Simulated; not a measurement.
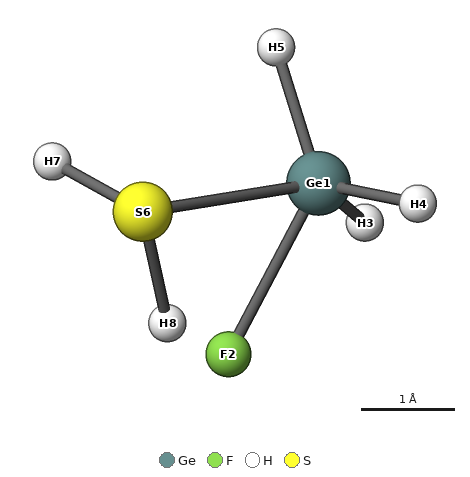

Figure 1. The structure as given in the input (ball-and-stick view, seen at a tilt; atoms are numbered from 1 in the order of the input). Sticks mark near contacts.

**Molecular dynamics of GeH₅SF (part 1 of 3)**

The run: molecular dynamics of GeH₅SF. Method and program: RKS PBE-D4/def2-mTZVP.

It belongs to a series of runs on one base structure; here: dynamics from the highest image of the converged band. Figures and captions count atoms from 1; the log counts them from 0 in places.

**The input**
```yaml
crystal:
  periodic: [false, false, false]
  atoms:
    - { symbol: Ge, position_ang: [-0.185928, 0.042967, -0.226489] }
    - { symbol: F, position_ang: [-0.171935, 0.065872, 1.879955] }
    - { symbol: H, position_ang: [1.29935, -0.332774, 0.027107] }
    - { symbol: H, position_ang: [-0.332624, 1.520474, -0.640013] }
    - { symbol: H, position_ang: [-0.701556, -0.968909, -1.289015] }
    - { symbol: S, position_ang: [-2.606087, 0.038129, 0.798492] }
    - { symbol: H, position_ang: [-2.720973, -1.319446, 0.854152] }
    - { symbol: H, position_ang: [-1.371248, 0.080887, 1.819411] }
basis:
  gaussian: { orbitals: def2-mTZVP }
hamiltonian:
  xc: pbe
  dispersion: d4
md:
  timestep: 0.5
  n_steps: 200
  ensemble: nve
  temperature: 300.0
  initial_velocities: maxwell_boltzmann
  seed: 5347
```

Machine: 2 threads of Intel Xeon @ 2.50GHz (Skylake/Cascade Lake), 32 GiB of memory available, shared host.

Command:
```bash
dft run input.yaml --threads 2 --pin off --max-ram 3072MiB --backend cpu --events-out ev --progress --plain --runs-dir out
```

**Output**
```
Engine: dft, x86_64-unknown-linux-gnu
Functional definition: PBE
  parameter kappa = 0.804
  parameter beta = 0.06672455060314922
  exchange = pbe_x(kappa = kappa, mu = beta*pi^2/3)
  correlation = pbe_c(beta = beta)
932 factors; their error is unknown
mean field evaluation 1: about -70133.8871 eV, gradient 4.3e1 eV
mean field evaluation 2: about -70121.8840 eV, gradient 1.0e2 eV
mean field evaluation 4: about -70136.3441 eV, gradient 5.6e0 eV
mean field evaluation 8: about -70136.4213 eV, gradient 1.3e-1 eV
mean field evaluation 16: about -70136.3947 eV, gradient 5.1e-5 eV
mean field -70136.39466768 eV, -2577.4649638816 hartree, gradient 5.1e-5 eV, S^2 0.000000; 0 other end points of the search recorded, 0 dependent functions left out
the calculation of the forces begins
reference -70136.39470370 eV, -2577.4649652051 hartree; 31, 31 occupied and 61, 61 virtual orbitals, 932 factors
md step     0: t =     0.00 fs  T =   300.0 K  F+E_penalty+E_count = -70136.53671475 eV  E_kin = 0.232668 eV  conserved = -70136.30404675 eV  (26 SCF iters)
these checks for a lower state are left out or cut short: starts, cluster_reference, orbital_swaps, neighbouring_geometries, increment
932 factors; their error is unknown
mean field -70136.39047920 eV, -2577.4648099577 hartree, gradient 9.1e-6 eV, S^2 0.000000; 0 other end points of the search recorded, 0 dependent functions left out
the calculation of the forces begins
reference -70136.39051517 eV, -2577.4648112796 hartree; 31, 31 occupied and 61, 61 virtual orbitals, 932 factors
md step     1: t =     0.50 fs  T =   294.7 K  F+E_penalty+E_count = -70136.53258040 eV  E_kin = 0.228565 eV  conserved = -70136.30401511 eV  (30 SCF iters)
[... from here on the SCF iterations and repeated set-up lines of each step are left out, up to the last step ...]
md step     2: t =     1.00 fs  T =   279.5 K  F+E_penalty+E_count = -70136.52070523 eV  E_kin = 0.216787 eV  conserved = -70136.30391778 eV  (30 SCF iters)
md step     3: t =     1.50 fs  T =   256.4 K  F+E_penalty+E_count = -70136.50264113 eV  E_kin = 0.198872 eV  conserved = -70136.30376908 eV  (30 SCF iters)
md step     4: t =     2.00 fs  T =   228.4 K  F+E_penalty+E_count = -70136.48074899 eV  E_kin = 0.177157 eV  conserved = -70136.30359192 eV  (30 SCF iters)
md step     5: t =     2.50 fs  T =   199.1 K  F+E_penalty+E_count = -70136.45783355 eV  E_kin = 0.154418 eV  conserved = -70136.30341520 eV  (29 SCF iters)
md step     6: t =     3.00 fs  T =   172.0 K  F+E_penalty+E_count = -70136.43668943 eV  E_kin = 0.133421 eV  conserved = -70136.30326851 eV  (30 SCF iters)
md step     7: t =     3.50 fs  T =   150.2 K  F+E_penalty+E_count = -70136.41963727 eV  E_kin = 0.116461 eV  conserved = -70136.30317610 eV  (30 SCF iters)
md step     8: t =     4.00 fs  T =   135.4 K  F+E_penalty+E_count = -70136.40814479 eV  E_kin = 0.104993 eV  conserved = -70136.30315138 eV  (30 SCF iters)
md step     9: t =     4.50 fs  T =   128.2 K  F+E_penalty+E_count = -70136.40261739 eV  E_kin = 0.099424 eV  conserved = -70136.30319374 eV  (29 SCF iters)
md step    10: t =     5.00 fs  T =   127.8 K  F+E_penalty+E_count = -70136.40240402 eV  E_kin = 0.099115 eV  conserved = -70136.30328942 eV  (30 SCF iters)
md step    11: t =     5.50 fs  T =   132.3 K  F+E_penalty+E_count = -70136.40600660 eV  E_kin = 0.102591 eV  conserved = -70136.30341589 eV  (29 SCF iters)
md step    12: t =     6.00 fs  T =   139.1 K  F+E_penalty+E_count = -70136.41142806 eV  E_kin = 0.107880 eV  conserved = -70136.30354783 eV  (30 SCF iters)
md step    13: t =     6.50 fs  T =   145.6 K  F+E_penalty+E_count = -70136.41656883 eV  E_kin = 0.112906 eV  conserved = -70136.30366268 eV  (30 SCF iters)
md step    14: t =     7.00 fs  T =   149.4 K  F+E_penalty+E_count = -70136.41958570 eV  E_kin = 0.115842 eV  conserved = -70136.30374405 eV  (30 SCF iters)
md step    15: t =     7.50 fs  T =   148.8 K  F+E_penalty+E_count = -70136.41915795 eV  E_kin = 0.115375 eV  conserved = -70136.30378307 eV  (30 SCF iters)
md step    16: t =     8.00 fs  T =   142.9 K  F+E_penalty+E_count = -70136.41463961 eV  E_kin = 0.110862 eV  conserved = -70136.30377712 eV  (29 SCF iters)
md step    17: t =     8.50 fs  T =   132.0 K  F+E_penalty+E_count = -70136.40610812 eV  E_kin = 0.102379 eV  conserved = -70136.30372877 eV  (27 SCF iters)
md step    18: t =     9.00 fs  T =   116.9 K  F+E_penalty+E_count = -70136.39432850 eV  E_kin = 0.090684 eV  conserved = -70136.30364429 eV  (30 SCF iters)
md step    19: t =     9.50 fs  T =    99.4 K  F+E_penalty+E_count = -70136.38065223 eV  E_kin = 0.077119 eV  conserved = -70136.30353318 eV  (30 SCF iters)
md step    20: t =    10.00 fs  T =    81.8 K  F+E_penalty+E_count = -70136.36685896 eV  E_kin = 0.063450 eV  conserved = -70136.30340851 eV  (29 SCF iters)
md step    21: t =    10.50 fs  T =    66.6 K  F+E_penalty+E_count = -70136.35494148 eV  E_kin = 0.051655 eV  conserved = -70136.30328661 eV  (29 SCF iters)
md step    22: t =    11.00 fs  T =    56.3 K  F+E_penalty+E_count = -70136.34683907 eV  E_kin = 0.043653 eV  conserved = -70136.30318628 eV  (30 SCF iters)
md step    23: t =    11.50 fs  T =    52.9 K  F+E_penalty+E_count = -70136.34413929 eV  E_kin = 0.041014 eV  conserved = -70136.30312546 eV  (30 SCF iters)
md step    24: t =    12.00 fs  T =    57.6 K  F+E_penalty+E_count = -70136.34779565 eV  E_kin = 0.044678 eV  conserved = -70136.30311746 eV  (30 SCF iters)
md step    25: t =    12.50 fs  T =    70.6 K  F+E_penalty+E_count = -70136.35792279 eV  E_kin = 0.054756 eV  conserved = -70136.30316675 eV  (30 SCF iters)
md step    26: t =    13.00 fs  T =    90.9 K  F+E_penalty+E_count = -70136.37372905 eV  E_kin = 0.070462 eV  conserved = -70136.30326732 eV  (30 SCF iters)
md step    27: t =    13.50 fs  T =   116.3 K  F+E_penalty+E_count = -70136.39361329 eV  E_kin = 0.090210 eV  conserved = -70136.30340368 eV  (30 SCF iters)
md step    28: t =    14.00 fs  T =   144.2 K  F+E_penalty+E_count = -70136.41540868 eV  E_kin = 0.111854 eV  conserved = -70136.30355462 eV  (30 SCF iters)
md step    29: t =    14.50 fs  T =   171.5 K  F+E_penalty+E_count = -70136.43671627 eV  E_kin = 0.133018 eV  conserved = -70136.30369791 eV  (30 SCF iters)
md step    30: t =    15.00 fs  T =   195.3 K  F+E_penalty+E_count = -70136.45525635 eV  E_kin = 0.151442 eV  conserved = -70136.30381439 eV  (30 SCF iters)
md step    31: t =    15.50 fs  T =   213.1 K  F+E_penalty+E_count = -70136.46917509 eV  E_kin = 0.165285 eV  conserved = -70136.30389001 eV  (30 SCF iters)
md step    32: t =    16.00 fs  T =   223.5 K  F+E_penalty+E_count = -70136.47727080 eV  E_kin = 0.173354 eV  conserved = -70136.30391680 eV  (30 SCF iters)
md step    33: t =    16.50 fs  T =   225.9 K  F+E_penalty+E_count = -70136.47912537 eV  E_kin = 0.175233 eV  conserved = -70136.30389243 eV  (30 SCF iters)
md step    34: t =    17.00 fs  T =   220.9 K  F+E_penalty+E_count = -70136.47514129 eV  E_kin = 0.171321 eV  conserved = -70136.30382024 eV  (30 SCF iters)
md step    35: t =    17.50 fs  T =   209.9 K  F+E_penalty+E_count = -70136.46648361 eV  E_kin = 0.162774 eV  conserved = -70136.30370970 eV  (30 SCF iters)
md step    36: t =    18.00 fs  T =   195.1 K  F+E_penalty+E_count = -70136.45492502 eV  E_kin = 0.151349 eV  conserved = -70136.30357619 eV  (27 SCF iters)
md step    37: t =    18.50 fs  T =   179.4 K  F+E_penalty+E_count = -70136.44259721 eV  E_kin = 0.139157 eV  conserved = -70136.30343996 eV  (28 SCF iters)
md step    38: t =    19.00 fs  T =   165.5 K  F+E_penalty+E_count = -70136.43166837 eV  E_kin = 0.128345 eV  conserved = -70136.30332346 eV  (28 SCF iters)
md step    39: t =    19.50 fs  T =   155.7 K  F+E_penalty+E_count = -70136.42399030 eV  E_kin = 0.120743 eV  conserved = -70136.30324686 eV  (28 SCF iters)
md step    40: t =    20.00 fs  T =   151.6 K  F+E_penalty+E_count = -70136.42078192 eV  E_kin = 0.117558 eV  conserved = -70136.30322382 eV  (26 SCF iters)
md step    41: t =    20.50 fs  T =   153.6 K  F+E_penalty+E_count = -70136.42241717 eV  E_kin = 0.119159 eV  conserved = -70136.30325772 eV  (26 SCF iters)
md step    42: t =    21.00 fs  T =   161.2 K  F+E_penalty+E_count = -70136.42836984 eV  E_kin = 0.125028 eV  conserved = -70136.30334144 eV  (26 SCF iters)
md step    43: t =    21.50 fs  T =   172.6 K  F+E_penalty+E_count = -70136.43732428 eV  E_kin = 0.133865 eV  conserved = -70136.30345886 eV  (25 SCF iters)
md step    44: t =    22.00 fs  T =   185.5 K  F+E_penalty+E_count = -70136.44742283 eV  E_kin = 0.143833 eV  conserved = -70136.30358952 eV  (26 SCF iters)
md step    45: t =    22.50 fs  T =   197.1 K  F+E_penalty+E_count = -70136.45658728 eV  E_kin = 0.152875 eV  conserved = -70136.30371250 eV  (26 SCF iters)
md step    46: t =    23.00 fs  T =   205.1 K  F+E_penalty+E_count = -70136.46284974 eV  E_kin = 0.159040 eV  conserved = -70136.30380993 eV  (26 SCF iters)
md step    47: t =    23.50 fs  T =   207.3 K  F+E_penalty+E_count = -70136.46464051 eV  E_kin = 0.160772 eV  conserved = -70136.30386864 eV  (26 SCF iters)
md step    48: t =    24.00 fs  T =   202.6 K  F+E_penalty+E_count = -70136.46100435 eV  E_kin = 0.157124 eV  conserved = -70136.30388039 eV  (26 SCF iters)
md step    49: t =    24.50 fs  T =   190.7 K  F+E_penalty+E_count = -70136.45173634 eV  E_kin = 0.147894 eV  conserved = -70136.30384207 eV  (26 SCF iters)
md step    50: t =    25.00 fs  T =   172.4 K  F+E_penalty+E_count = -70136.43743421 eV  E_kin = 0.133678 eV  conserved = -70136.30375585 eV  (26 SCF iters)
md step    51: t =    25.50 fs  T =   149.4 K  F+E_penalty+E_count = -70136.41946295 eV  E_kin = 0.115833 eV  conserved = -70136.30362974 eV  (27 SCF iters)
md step    52: t =    26.00 fs  T =   124.2 K  F+E_penalty+E_count = -70136.39982277 eV  E_kin = 0.096344 eV  conserved = -70136.30347829 eV  (27 SCF iters)
md step    53: t =    26.50 fs  T =   100.0 K  F+E_penalty+E_count = -70136.38091344 eV  E_kin = 0.077591 eV  conserved = -70136.30332204 eV  (27 SCF iters)
md step    54: t =    27.00 fs  T =    80.0 K  F+E_penalty+E_count = -70136.36520612 eV  E_kin = 0.062021 eV  conserved = -70136.30318512 eV  (27 SCF iters)
md step    55: t =    27.50 fs  T =    66.8 K  F+E_penalty+E_count = -70136.35486210 eV  E_kin = 0.051771 eV  conserved = -70136.30309078 eV  (22 SCF iters)
md step    56: t =    28.00 fs  T =    62.3 K  F+E_penalty+E_count = -70136.35136800 eV  E_kin = 0.048312 eV  conserved = -70136.30305602 eV  (23 SCF iters)
md step    57: t =    28.50 fs  T =    67.3 K  F+E_penalty+E_count = -70136.35527032 eV  E_kin = 0.052183 eV  conserved = -70136.30308712 eV  (27 SCF iters)
md step    58: t =    29.00 fs  T =    81.1 K  F+E_penalty+E_count = -70136.36607730 eV  E_kin = 0.062899 eV  conserved = -70136.30317784 eV  (27 SCF iters)
md step    59: t =    29.50 fs  T =   101.9 K  F+E_penalty+E_count = -70136.38235331 eV  E_kin = 0.079042 eV  conserved = -70136.30331148 eV  (27 SCF iters)
md step    60: t =    30.00 fs  T =   127.0 K  F+E_penalty+E_count = -70136.40197804 eV  E_kin = 0.098513 eV  conserved = -70136.30346520 eV  (27 SCF iters)
md step    61: t =    30.50 fs  T =   153.3 K  F+E_penalty+E_count = -70136.42250432 eV  E_kin = 0.118889 eV  conserved = -70136.30361515 eV  (27 SCF iters)
md step    62: t =    31.00 fs  T =   177.7 K  F+E_penalty+E_count = -70136.44153673 eV  E_kin = 0.137796 eV  conserved = -70136.30374035 eV  (27 SCF iters)
md step    63: t =    31.50 fs  T =   197.6 K  F+E_penalty+E_count = -70136.45706868 eV  E_kin = 0.153244 eV  conserved = -70136.30382488 eV  (27 SCF iters)
md step    64: t =    32.00 fs  T =   211.3 K  F+E_penalty+E_count = -70136.46774119 eV  E_kin = 0.163882 eV  conserved = -70136.30385869 eV  (26 SCF iters)
md step    65: t =    32.50 fs  T =   218.1 K  F+E_penalty+E_count = -70136.47300853 eV  E_kin = 0.169171 eV  conserved = -70136.30383751 eV  (28 SCF iters)
md step    66: t =    33.00 fs  T =   218.5 K  F+E_penalty+E_count = -70136.47320557 eV  E_kin = 0.169442 eV  conserved = -70136.30376381 eV  (28 SCF iters)
md step    67: t =    33.50 fs  T =   213.9 K  F+E_penalty+E_count = -70136.46950843 eV  E_kin = 0.165861 eV  conserved = -70136.30364700 eV  (29 SCF iters)
md step    68: t =    34.00 fs  T =   206.7 K  F+E_penalty+E_count = -70136.46378019 eV  E_kin = 0.160276 eV  conserved = -70136.30350438 eV  (30 SCF iters)
md step    69: t =    34.50 fs  T =   199.8 K  F+E_penalty+E_count = -70136.45829558 eV  E_kin = 0.154936 eV  conserved = -70136.30336003 eV  (28 SCF iters)
md step    70: t =    35.00 fs  T =   196.1 K  F+E_penalty+E_count = -70136.45536102 eV  E_kin = 0.152118 eV  conserved = -70136.30324256 eV  (29 SCF iters)
md step    71: t =    35.50 fs  T =   198.2 K  F+E_penalty+E_count = -70136.45687250 eV  E_kin = 0.153692 eV  conserved = -70136.30318009 eV  (29 SCF iters)
md step    72: t =    36.00 fs  T =   207.2 K  F+E_penalty+E_count = -70136.46388582 eV  E_kin = 0.160691 eV  conserved = -70136.30319474 eV  (29 SCF iters)
md step    73: t =    36.50 fs  T =   223.1 K  F+E_penalty+E_count = -70136.47628745 eV  E_kin = 0.172990 eV  conserved = -70136.30329701 eV  (28 SCF iters)
md step    74: t =    37.00 fs  T =   243.9 K  F+E_penalty+E_count = -70136.49265068 eV  E_kin = 0.189170 eV  conserved = -70136.30348116 eV  (29 SCF iters)
md step    75: t =    37.50 fs  T =   266.4 K  F+E_penalty+E_count = -70136.51034318 eV  E_kin = 0.206620 eV  conserved = -70136.30372347 eV  (29 SCF iters)
md step    76: t =    38.00 fs  T =   286.2 K  F+E_penalty+E_count = -70136.52592162 eV  E_kin = 0.221942 eV  conserved = -70136.30397943 eV  (29 SCF iters)
md step    77: t =    38.50 fs  T =   298.7 K  F+E_penalty+E_count = -70136.53583050 eV  E_kin = 0.231644 eV  conserved = -70136.30418620 eV  (27 SCF iters)
md step    78: t =    39.00 fs  T =   300.5 K  F+E_penalty+E_count = -70136.53736090 eV  E_kin = 0.233089 eV  conserved = -70136.30427237 eV  (28 SCF iters)
md step    79: t =    39.50 fs  T =   290.8 K  F+E_penalty+E_count = -70136.52969643 eV  E_kin = 0.225512 eV  conserved = -70136.30418460 eV  (29 SCF iters)
md step    80: t =    40.00 fs  T =   271.7 K  F+E_penalty+E_count = -70136.51464276 eV  E_kin = 0.210716 eV  conserved = -70136.30392642 eV  (29 SCF iters)
md step    81: t =    40.50 fs  T =   248.7 K  F+E_penalty+E_count = -70136.49647491 eV  E_kin = 0.192888 eV  conserved = -70136.30358720 eV  (29 SCF iters)
md step    82: t =    41.00 fs  T =   228.5 K  F+E_penalty+E_count = -70136.48054881 eV  E_kin = 0.177235 eV  conserved = -70136.30331361 eV  (29 SCF iters)
md step    83: t =    41.50 fs  T =   216.5 K  F+E_penalty+E_count = -70136.47112306 eV  E_kin = 0.167900 eV  conserved = -70136.30322295 eV  (30 SCF iters)
md step    84: t =    42.00 fs  T =   214.5 K  F+E_penalty+E_count = -70136.46964821 eV  E_kin = 0.166326 eV  conserved = -70136.30332176 eV  (29 SCF iters)
md step    85: t =    42.50 fs  T =   220.7 K  F+E_penalty+E_count = -70136.47465613 eV  E_kin = 0.171144 eV  conserved = -70136.30351257 eV  (29 SCF iters)
md step    86: t =    43.00 fs  T =   231.4 K  F+E_penalty+E_count = -70136.48316304 eV  E_kin = 0.179485 eV  conserved = -70136.30367822 eV  (30 SCF iters)
md step    87: t =    43.50 fs  T =   243.2 K  F+E_penalty+E_count = -70136.49240931 eV  E_kin = 0.188652 eV  conserved = -70136.30375690 eV  (30 SCF iters)
md step    88: t =    44.00 fs  T =   254.1 K  F+E_penalty+E_count = -70136.50083997 eV  E_kin = 0.197085 eV  conserved = -70136.30375528 eV  (30 SCF iters)
md step    89: t =    44.50 fs  T =   263.5 K  F+E_penalty+E_count = -70136.50809994 eV  E_kin = 0.204387 eV  conserved = -70136.30371326 eV  (30 SCF iters)
md step    90: t =    45.00 fs  T =   271.8 K  F+E_penalty+E_count = -70136.51450261 eV  E_kin = 0.210835 eV  conserved = -70136.30366789 eV  (29 SCF iters)
md step    91: t =    45.50 fs  T =   279.6 K  F+E_penalty+E_count = -70136.52049553 eV  E_kin = 0.216858 eV  conserved = -70136.30363721 eV  (30 SCF iters)
md step    92: t =    46.00 fs  T =   287.2 K  F+E_penalty+E_count = -70136.52637991 eV  E_kin = 0.222758 eV  conserved = -70136.30362185 eV  (30 SCF iters)
md step    93: t =    46.50 fs  T =   294.8 K  F+E_penalty+E_count = -70136.53228059 eV  E_kin = 0.228667 eV  conserved = -70136.30361404 eV  (30 SCF iters)
md step    94: t =    47.00 fs  T =   302.5 K  F+E_penalty+E_count = -70136.53824974 eV  E_kin = 0.234645 eV  conserved = -70136.30360482 eV  (30 SCF iters)
md step    95: t =    47.50 fs  T =   310.5 K  F+E_penalty+E_count = -70136.54439405 eV  E_kin = 0.240807 eV  conserved = -70136.30358748 eV  (30 SCF iters)
md step    96: t =    48.00 fs  T =   319.0 K  F+E_penalty+E_count = -70136.55096512 eV  E_kin = 0.247405 eV  conserved = -70136.30356002 eV  (27 SCF iters)
md step    97: t =    48.50 fs  T =   328.6 K  F+E_penalty+E_count = -70136.55838823 eV  E_kin = 0.254864 eV  conserved = -70136.30352412 eV  (30 SCF iters)
md step    98: t =    49.00 fs  T =   340.1 K  F+E_penalty+E_count = -70136.56723114 eV  E_kin = 0.263745 eV  conserved = -70136.30348582 eV  (29 SCF iters)
md step    99: t =    49.50 fs  T =   354.1 K  F+E_penalty+E_count = -70136.57810731 eV  E_kin = 0.274652 eV  conserved = -70136.30345580 eV  (30 SCF iters)
md step   100: t =    50.00 fs  T =   371.4 K  F+E_penalty+E_count = -70136.59150856 eV  E_kin = 0.288058 eV  conserved = -70136.30345023 eV  (30 SCF iters)
md step   101: t =    50.50 fs  T =   392.1 K  F+E_penalty+E_count = -70136.60756668 eV  E_kin = 0.304079 eV  conserved = -70136.30348773 eV  (30 SCF iters)
md step   102: t =    51.00 fs  T =   415.4 K  F+E_penalty+E_count = -70136.62578430 eV  E_kin = 0.322201 eV  conserved = -70136.30358364 eV  (29 SCF iters)
md step   103: t =    51.50 fs  T =   439.8 K  F+E_penalty+E_count = -70136.64483414 eV  E_kin = 0.341097 eV  conserved = -70136.30373762 eV  (29 SCF iters)
md step   104: t =    52.00 fs  T =   462.5 K  F+E_penalty+E_count = -70136.66260766 eV  E_kin = 0.358689 eV  conserved = -70136.30391833 eV  (29 SCF iters, 3 dispersion substeps)
md step   105: t =    52.50 fs  T =   480.5 K  F+E_penalty+E_count = -70136.67672928 eV  E_kin = 0.372675 eV  conserved = -70136.30405417 eV  (28 SCF iters, 3 dispersion substeps)
md step   106: t =    53.00 fs  T =   492.0 K  F+E_penalty+E_count = -70136.68563946 eV  E_kin = 0.381591 eV  conserved = -70136.30404885 eV  (30 SCF iters, 3 dispersion substeps)
md step   107: t =    53.50 fs  T =   497.9 K  F+E_penalty+E_count = -70136.68996431 eV  E_kin = 0.386123 eV  conserved = -70136.30384154 eV  (30 SCF iters, 3 dispersion substeps)
md step   108: t =    54.00 fs  T =   502.6 K  F+E_penalty+E_count = -70136.69327931 eV  E_kin = 0.389791 eV  conserved = -70136.30348841 eV  (29 SCF iters, 3 dispersion substeps)
md step   109: t =    54.50 fs  T =   513.1 K  F+E_penalty+E_count = -70136.70112223 eV  E_kin = 0.397935 eV  conserved = -70136.30318745 eV  (29 SCF iters, 3 dispersion substeps)
```

The PBE-D4/def2-mTZVP dynamics run behind this (8 atoms in its input) needed 4.7 min of wall time on 2 threads of Intel Xeon Platinum 8259CL (Skylake/Cascade Lake). The machine was shared, so the time is rough. The program was a development build.
